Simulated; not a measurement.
# H + FNa (NaHF) radical: an exchange reaction of three atoms

A grid of calculations on H + FNa (the system H + FNa), spin multiplicity 2, to see where the energy is lowest and how it rises around there.

Program: an electronic-structure code. Level of theory: UKS PBE0-D4/aug-cc-pVTZ. These are calculated values, not measurements.

### Step 1. Reference: H radical by itself

input.yaml reads:

```yaml
crystal:
  periodic: [false, false, false]
  atoms:
    - { symbol: H, position_ang: [0.0, 0.0, 0.0] }
magnetization:
  spin_polarized: true
  initial_magnetization: 1
basis:
  gaussian: { orbitals: aug-cc-pVTZ }
hamiltonian:
  xc: pbe0
```

On the command line:

```sh
$ dft run input.yaml --threads 1 --pin off --max-ram 2560MiB --backend cpu --events-out ev --progress --plain --runs-dir out
```

Log:

```text
Warning: RAYON_NUM_THREADS=1 ignored (pool sized by the plan → 1); use --threads N
Engine: dft, aarch64-unknown-linux-gnu
Functional definition: PBE0
  parameter a = 0.25
  parameter kappa = 0.804
  parameter beta = 0.06672455060314922
  exchange = (1 - a)*pbe_x(kappa = kappa, mu = beta*pi^2/3) + a*exact_x
  correlation = pbe_c(beta = beta)
64 factors; their error is unknown
mean field evaluation 1: about -13.6360 eV, gradient 2.3e-1 eV
mean field evaluation 2: about -13.6370 eV, gradient 1.3e-2 eV
mean field evaluation 4: about -13.6368 eV, gradient 1.6e-3 eV
mean field evaluation 8: about -13.6368 eV, gradient 3.7e-5 eV
mean field -13.63684731 eV, -0.5011448952 hartree, gradient 3.7e-5 eV, S^2 0.750000; 0 other end points of the search recorded, 0 dependent functions left out
reference -13.63688812 eV, -0.5011463950 hartree; 1, 0 occupied and 22, 23 virtual orbitals, 64 factors
Total energy: -13.63688812 eV, -0.5011463950 hartree
```

Run time: 0.6 s. Hardware: 1 thread of Arm Neoverse V1, shared host; peak memory 0.059 GiB.

### Step 2. The part NaF alone

input.yaml reads:

```yaml
crystal:
  periodic: [false, false, false]
  atoms:
    - { symbol: F, position_ang: [0.0, 0.0, 0.0] }
    - { symbol: Na, position_ang: [2.26, 0.0, 0.0] }
basis:
  gaussian: { orbitals: aug-cc-pVTZ }
hamiltonian:
  xc: pbe0
  dispersion: d4
output:
  forces: true
relax:
  f_tol: 0.003
  max_steps: 120
```

On the command line:

```sh
$ dft run input.yaml --threads 1 --pin off --max-ram 2560MiB --backend cpu --events-out ev --progress --plain --runs-dir out
```

Log (excerpt; [...] marks lines left out):

```text
Warning: RAYON_NUM_THREADS=1 ignored (pool sized by the plan → 1); use --threads N
[...]
[... 1 set-up line as earlier in the session ...]
[...]
526 factors; their error is unknown
[...]
mean field -7129.64856455 eV, -262.0097520978 hartree, gradient 2.5e-5 eV, S^2 0.000000; 0 other end points of the search recorded, 0 dependent functions left out
[...]
reference -7129.64859496 eV, -262.0097532155 hartree; 10, 10 occupied and 86, 86 virtual orbitals, 526 factors
relax step   1: F+E_penalty+E_count = -7129.65641681 eV  Δ(F+E_penalty+E_count) = +0.000e0 eV  max|allowed force component| = 1.644e0 eV/Å  Δτ_max = 0.0000 Å  (25 SCF iters, accepted)
[...]
relax step   3: F+E_penalty+E_count = -7129.98363131 eV  Δ(F+E_penalty+E_count) = -2.111e-2 eV  max|allowed force component| = 3.533e-1 eV/Å  Δτ_max = 0.0531 Å  (28 SCF iters, accepted)
[...]
relax step   4: F+E_penalty+E_count = -7129.98896468 eV  Δ(F+E_penalty+E_count) = -5.333e-3 eV  max|allowed force component| = 2.678e-3 eV/Å  Δτ_max = 0.0154 Å  (27 SCF iters, accepted)
526 factors; their error is unknown
mean field -7129.98134321 eV, -262.0219814880 hartree, gradient 2.2e-5 eV, S^2 0.000000; 1 other end points of the search recorded, 0 dependent functions left out
[...]
reference -7129.98137070 eV, -262.0219824982 hartree; 10, 10 occupied and 86, 86 virtual orbitals, 526 factors
Total energy: -7129.98899217 eV, -262.0222625821 hartree
Atom 0 at     0.158979    -0.000000    -0.000000 Å, force    -0.002679    -0.000000     0.000000 eV/Å
Atom 1 at     2.101021     0.000000     0.000000 Å, force     0.002679    -0.000000     0.000000 eV/Å
Dipole moment:     1.702402    -0.000000    -0.000000 e Å
```

Run time: 8 s. Hardware: 1 thread of Arm Neoverse V1, shared host; peak memory 0.13 GiB.

Relaxation path:

| step | energy from step 1 (eV) | largest force component (eV/Å) |
| --- | --- | --- |
| 1 | 0.0000 | 1.6443 |
| 2 | -0.3061 | 0.6628 |
| 3 | -0.3272 | 0.3533 |
| 4 | -0.3325 | 0.0027 |

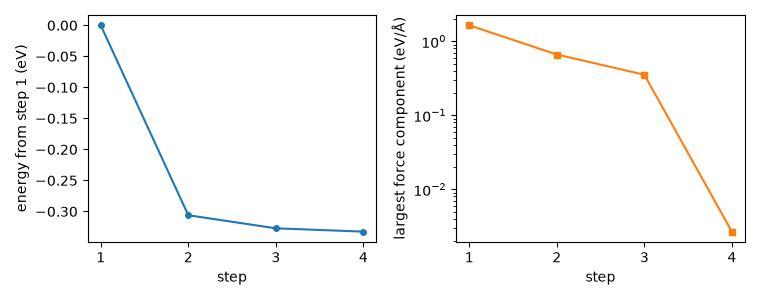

Energy and force, step by step.

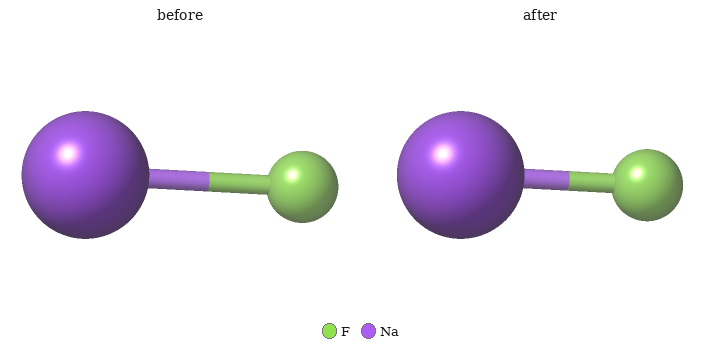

Before and after, at one scale.

The bond:

```csv
bond,before (Å),after (Å),change (Å)
F1–Na2,2.260,1.942,-0.318
```

### Step 3. Setting up the map

The axes are (1) distance H1–F2: 10 values from 0.728 to 3.128 Å; (2) distance F2–Na3: 10 values from 1.808 to 4.208 Å.

Nothing else is relaxed (the angle H1–F2–Na3 is fixed at 180 degrees). Energies count from H far from the relaxed FNa (each part in its own basis). Points are written as (first, second).

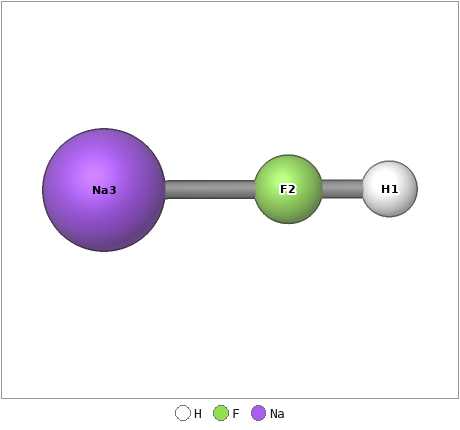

The geometry at (1.068 Å, 1.946 Å).

Below, 3 of the grid's runs; all are launched alike.

### Step 4. Point (1.068 Å, 1.946 Å)

input.yaml reads:

```yaml
crystal:
  periodic: [false, false, false]
  atoms:
    - { symbol: H, position_ang: [-1.068, 0.0, 0.0] }
    - { symbol: F, position_ang: [0.0, 0.0, 0.0] }
    - { symbol: Na, position_ang: [1.946, 0.0, 0.0] }
magnetization:
  spin_polarized: true
  initial_magnetization: 1
basis:
  gaussian: { orbitals: aug-cc-pVTZ }
hamiltonian:
  xc: pbe0
  dispersion: d4
output:
  forces: true
```

On the command line:

```sh
$ dft run input.yaml --threads 1 --pin off --max-ram 2560MiB --backend cpu --events-out ev --progress --plain --runs-dir out
```

Log (excerpt; [...] marks lines left out):

```text
Warning: RAYON_NUM_THREADS=1 ignored (pool sized by the plan → 1); use --threads N
[...]
[... 1 set-up line as earlier in the session ...]
[...]
590 factors; their error is unknown
[...]
mean field -7144.53262222 eV, -262.5567311285 hartree, gradient 1.1e-5 eV, S^2 0.750661; 0 other end points of the search recorded, 0 dependent functions left out
[...]
reference -7144.53266096 eV, -262.5567325520 hartree; 11, 10 occupied and 108, 109 virtual orbitals, 590 factors
Total energy: -7144.54747296 eV, -262.5572768830 hartree
Atom 0 at    -1.068000     0.000000     0.000000 Å, force     3.443310     0.000000    -0.000000 eV/Å
Atom 1 at     0.000000     0.000000     0.000000 Å, force    -4.739818    -0.000000     0.000000 eV/Å
Atom 2 at     1.946000     0.000000     0.000000 Å, force     1.296508     0.000000    -0.000000 eV/Å
Dipole moment:    -0.121092    -0.000000     0.000000 e Å
```

Run time: 4.4 s. Hardware: 1 thread of Arm Neoverse V1, shared host; peak memory 0.19 GiB.

That is −89 kJ/mol from the zero.

### Step 5. The run at (1.068 Å, 3.225 Å)

Edit input.yaml of step 4 so:

```diff
@@ -5,3 +5,3 @@
     - { symbol: F, position_ang: [0.0, 0.0, 0.0] }
-    - { symbol: Na, position_ang: [1.946, 0.0, 0.0] }
+    - { symbol: Na, position_ang: [3.225, 0.0, 0.0] }
 magnetization:
```

On the command line:

```sh
$ dft run input.yaml --threads 1 --pin off --max-ram 2560MiB --backend cpu --events-out ev --progress --plain --runs-dir out
```

Log (excerpt; [...] marks lines left out):

```text
Warning: RAYON_NUM_THREADS=1 ignored (pool sized by the plan → 1); use --threads N
[...]
[... 1 set-up line as earlier in the session ...]
[...]
590 factors; their error is unknown
[...]
mean field -7144.54458450 eV, -262.5571707340 hartree, gradient 3.6e-5 eV, S^2 0.750074; 0 other end points of the search recorded, 0 dependent functions left out
[...]
reference -7144.54463942 eV, -262.5571727523 hartree; 11, 10 occupied and 108, 109 virtual orbitals, 590 factors
Total energy: -7144.56937164 eV, -262.5580816449 hartree
Atom 0 at    -1.068000     0.000000     0.000000 Å, force     5.118317    -0.000000     0.000000 eV/Å
Atom 1 at     0.000000     0.000000     0.000000 Å, force    -5.016380     0.000000    -0.000000 eV/Å
Atom 2 at     3.225000     0.000000     0.000000 Å, force    -0.101937    -0.000000     0.000000 eV/Å
Dipole moment:    -0.526300     0.000000     0.000000 e Å
```

It took 4.3 s on 1 thread of Arm Neoverse V1, shared host; peak memory 0.19 GiB.

On the map this point reads −91 kJ/mol.

### Step 6. The run at (0.866 Å, 2.644 Å)

input.yaml reads:

```yaml
crystal:
  periodic: [false, false, false]
  atoms:
    - { symbol: H, position_ang: [-0.866, 0.0, 0.0] }
    - { symbol: F, position_ang: [0.0, 0.0, 0.0] }
    - { symbol: Na, position_ang: [2.644, 0.0, 0.0] }
magnetization:
  spin_polarized: true
  initial_magnetization: 1
basis:
  gaussian: { orbitals: aug-cc-pVTZ }
hamiltonian:
  xc: pbe0
  dispersion: d4
output:
  forces: true
```

On the command line:

```sh
$ dft run input.yaml --threads 1 --pin off --max-ram 2560MiB --backend cpu --events-out ev --progress --plain --runs-dir out
```

Log (excerpt; [...] marks lines left out):

```text
Warning: RAYON_NUM_THREADS=1 ignored (pool sized by the plan → 1); use --threads N
[...]
[... 1 set-up line as earlier in the session ...]
[...]
590 factors; their error is unknown
[...]
mean field -7144.91538978 eV, -262.5707975767 hartree, gradient 1.7e-5 eV, S^2 0.750038; 0 other end points of the search recorded, 0 dependent functions left out
[...]
reference -7144.91544025 eV, -262.5707994317 hartree; 11, 10 occupied and 108, 109 virtual orbitals, 590 factors
Total energy: -7144.93902414 eV, -262.5716661236 hartree
Atom 0 at    -0.866000     0.000000     0.000000 Å, force    -4.191826    -0.000000     0.000000 eV/Å
Atom 1 at     0.000000     0.000000     0.000000 Å, force     4.202815     0.000000    -0.000000 eV/Å
Atom 2 at     2.644000     0.000000     0.000000 Å, force    -0.010989    -0.000000     0.000000 eV/Å
Dipole moment:    -0.654771    -0.000000    -0.000000 e Å
```

Run time: 3.8 s. Hardware: 1 thread of Arm Neoverse V1, shared host; peak memory 0.19 GiB.

That is −127 kJ/mol from the zero.

### Step 7. Energy over the grid

100 points were computed. Energies in kJ/mol, from H far from the relaxed FNa (each part in its own basis):

| distance F2–Na3 (Å) ↓, distance H1–F2 (Å) → | 0.728 | 0.866 | 1.068 | 1.303 | 1.564 | 1.846 | 2.145 | 2.459 | 2.787 | 3.128 |
| --- | --- | --- | --- | --- | --- | --- | --- | --- | --- | --- |
| 4.208 | 48 | −121 | −85 | 58 | 178 | 242 | 268 | 277 | 281 | 283 |
| 3.867 | 47 | −122 | −87 | 53 | 165 | 222 | 244 | 252 | 256 | 257 |
| 3.539 | 46 | −123 | −88 | 46 | 148 | 197 | 214 | 220 | 223 | 224 |
| 3.225 | 45 | −124 | −91 | 36 | 126 | 165 | 177 | 181 | 184 | 185 |
| 2.926 | 45 | −126 | −95 | 23 | 99 | 127 | 134 | 138 | 140 | 141 |
| 2.644 | 44 | −127 | −99 | 7 | 67 | 85 | 89 | 92 | 94 | 95 |
| 2.383 | 45 | −126 | −102 | −10 | 34 | 43 | 45 | 47 | 49 | 50 |
| 2.148 | 51 | −122 | −102 | −24 | 5 | 9 | 10 | 11 | 12 | 13 |
| 1.946 | 69 | −105 | −89 | −24 | −5 | −5 | −5 | −4 | −3 | −2 |
| 1.808 | 100 | −74 | −61 | −3 | 9 | 7 | 7 | 7 | 8 | 9 |

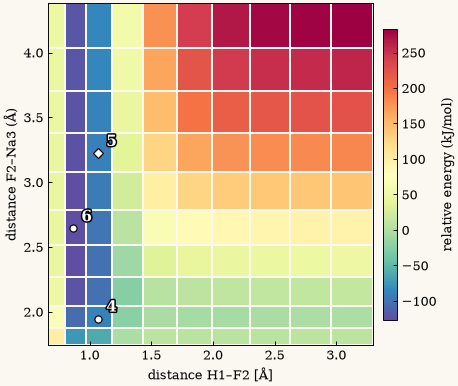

The map; numbers mark the steps of this session that print a point's run. The picture shows one coloured cell a grid point.

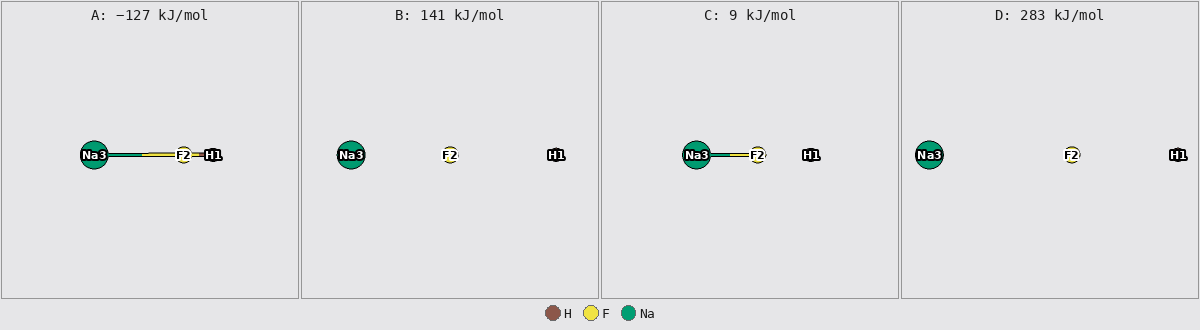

Structures on the grid, at one scale: A at (0.866 Å, 2.644 Å); B at (3.128 Å, 2.926 Å); C at (1.564 Å, 1.808 Å); D at (3.128 Å, 4.208 Å).

On the same grid, dipole moment (D):

```tsv
distance F2–Na3 (Å) ↓, distance H1–F2 (Å) →	0.728	0.866	1.068	1.303	1.564	1.846	2.145	2.459	2.787	3.128
4.208	2.1	2.3	2.6	0.4	6.8	11.6	14.0	14.8	15.0	15.0
3.867	2.2	2.4	2.6	0.3	7.1	12.0	14.4	15.2	15.2	15.1
3.539	2.4	2.6	2.6	1.0	7.6	12.4	14.7	15.3	15.2	15.1
3.225	2.6	2.8	2.5	1.8	8.1	12.6	14.2	14.2	14.0	13.9
2.926	2.9	3.0	2.4	2.5	8.7	12.5	13.1	12.9	12.7	12.6
2.644	3.1	3.1	2.1	3.3	9.2	11.8	11.9	11.6	11.5	11.4
2.383	3.3	3.3	1.7	4.1	9.5	10.9	10.7	10.5	10.3	10.2
2.148	3.5	3.3	1.1	4.8	9.4	10.0	9.7	9.5	9.3	9.2
1.946	3.4	3.2	0.6	5.3	9.0	9.2	8.8	8.6	8.5	8.4
1.808	3.4	3.0	0.2	5.5	8.7	8.6	8.3	8.1	7.9	7.8
```

### Step 8. Outcome

```
               quantity                                                                             value
           lowest point                                                   (0.866 Å, 2.644 Å), −127 kJ/mol
 highest computed point                                   (3.128 Å, 4.208 Å), 410 kJ/mol above the lowest
      dipole moment (D)  0.2 at (1.068 Å, 1.808 Å) to 15.3 at (2.459 Å, 3.539 Å); 3.1 at the lowest point
time for the whole task                                                  9.6 min on 1 thread, shared host
```

The lowest computed point is at (0.866 Å, 2.644 Å), −127 kJ/mol from H far from the relaxed FNa (each part in its own basis). The highest computed point, (3.128 Å, 4.208 Å), lies 410 kJ/mol above the lowest. Between some neighbouring points the energy changes steeply; a change of electronic state there was not ruled out.
